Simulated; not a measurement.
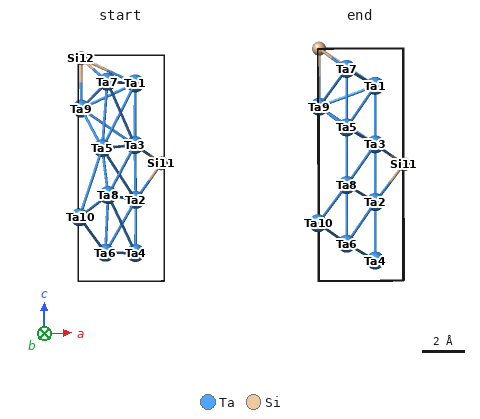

The structure of crystalline Ta$_{5}$Si (a generated structure, set up in P1) (coarse preliminary run) before (left) and after (right) a relaxation, at one scale.

A ball-and-stick model of the cell of the calculation, reduced to other axes, seen along the b axis. Lengths and directions refer to the drawn axes.

These are results of an electronic-structure code, DFT PBE, scalar-relativistic, plane waves, PAW, not measurements. Set-up: plane-wave cutoff 420 eV; k-point mesh 6 × 6 × 2; occupations gaussian; smearing width 0.2 eV; no spin polarisation; cell and atoms relaxed; force threshold 0.025 eV/Å; at most 60 steps.

Question: Summarise the run.

Answer: The run was cut off at its time limit before the relaxation converged, so the last structure is only a point on the way. Over 5 geometry steps the energy falls by 8.297 eV per cell of the calculation. Largest force component: 7.3 eV/Å at the start, 0.27 eV/Å at the end. Pressure: 14.19 GPa at the start and −0.69 GPa at the end. Ta5 moves most relative to the cell: 0.84 Å along [1 −1 1]. Largest moves by element: Ta 0.84 Å, Si 0.33 Å. The volume changes by −0.5 %, with a 4.695 → 4.655 Å (−0.9 %), b 4.700 → 4.639 Å (−1.3 %), c 10.856 → 11.163 Å (+2.8 %), α 89.8° → 89.3°, β 89.8° → 89.6°, γ 61.5° → 60.4°. Among the contacts that change: Ta5–Ta10 4.226 → 5.344 Å, Ta5–Ta10 (another image) 4.198 → 5.292 Å, Ta2–Ta5 3.550 → 4.500 Å, Ta1–Ta5 4.237 → 3.339 Å. Within 0.06 Å the space group is P1 at the start and C2/m at the end; at a tighter tolerance it can be lower.

Run time: the PBE cell relaxation behind this (12 atoms in its input) was stopped at its time limit after 9.8 min of wall time on one thread of Arm Neoverse V1, with a peak memory of 0.73 GiB. Command: `dft run input.yaml --threads 1 --pin off --max-ram 2560MiB --backend cpu --events-out ev --progress --plain --runs-dir out`. The host was shared, and the program was a development build.
